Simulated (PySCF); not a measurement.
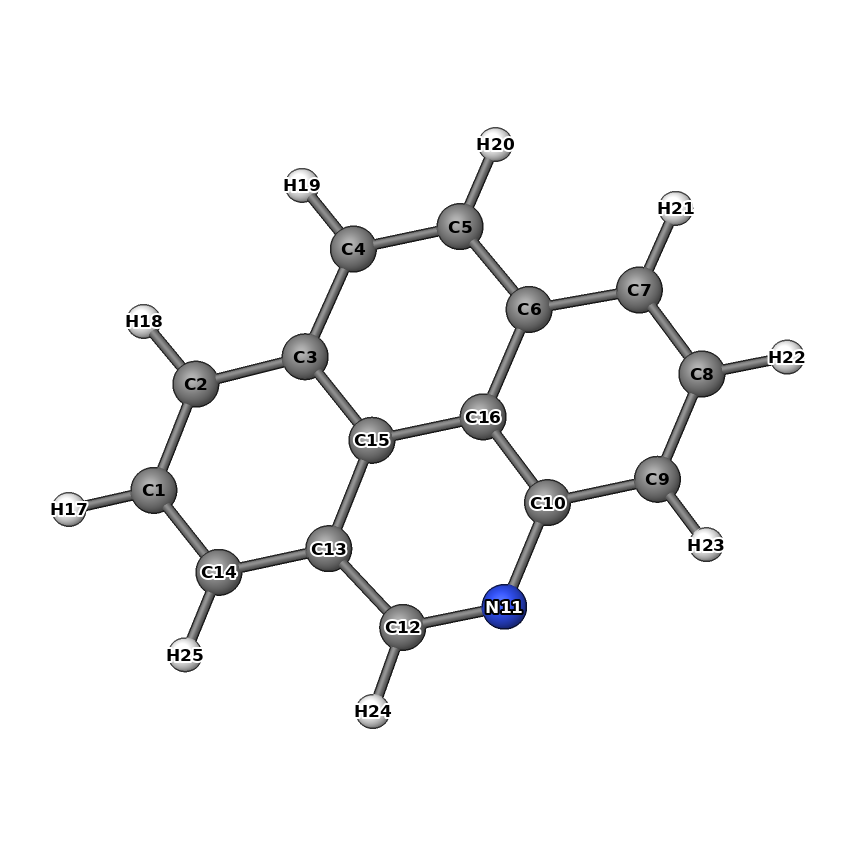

The questions are on IAO charges. The geometry was computed by an optimisation with GFN2-xTB. No frequency run is at hand to confirm it as a minimum. Level of theory: PBE0/def2-SVP, gas phase (PySCF 2.14.0).

List the IAO charges.

```tsv
atom	value (e)
C1	−0.15
C2	−0.14
C3	0.00
C4	−0.15
C5	−0.14
C6	0.00
C7	−0.15
C8	−0.15
C9	−0.15
C10	0.10
N11	−0.27
C12	0.01
C13	−0.03
C14	−0.14
C15	0.01
C16	−0.02
H17	0.15
H18	0.15
H19	0.15
H20	0.15
H21	0.15
H22	0.15
H23	0.16
H24	0.14
H25	0.15
```

Timing: the TDDFT PBE0/def2-SVP run behind this (25 atoms in its input) took 43 s (wall time) on one thread of Arm Neoverse V1, with a peak memory of 0.57 GiB. The host was shared with other jobs, which can slow a run.
